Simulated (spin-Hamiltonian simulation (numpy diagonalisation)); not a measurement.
# Magnetometry of isolated spins: a carbon triplet

Computed from a spin Hamiltonian for a carbon triplet in a powder, as isolated centres without exchange between them. Spin S = 1; g = 2.0035; D = −358 MHz; E = −14.1 MHz. χ is taken as moment over field at 0.5 T.

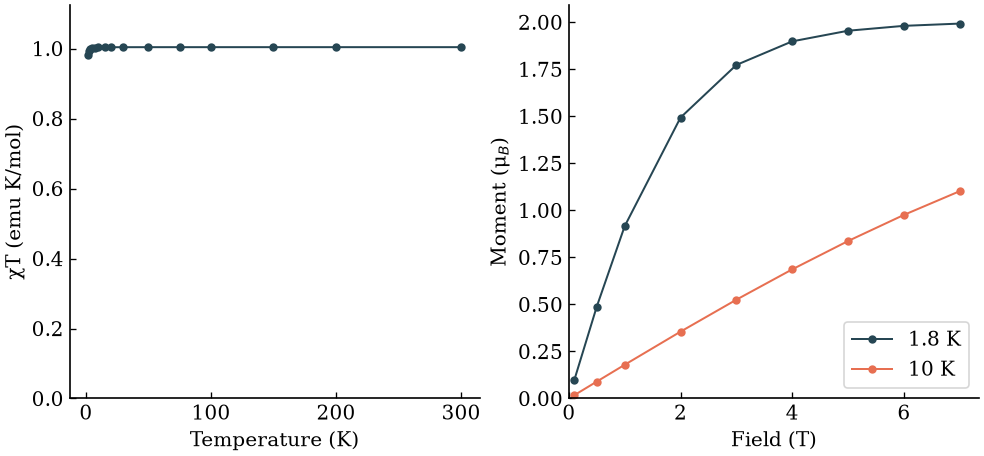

At 300 K χT is 1.004 emu K/mol, an effective moment of 2.83 μ_B. Free spins with S = 1 and these g values give the same: N_A μ_B² g² S(S + 1)/3k_B = 1.004. On cooling to 1.8 K it falls by 2.3 %. The field of 0.5 T used here begins to saturate the spins at such temperatures, which accounts for it. At 1.8 K and 7 T the moment is 1.99 μ_B, close to the saturation value g S = 2.00 μ_B.
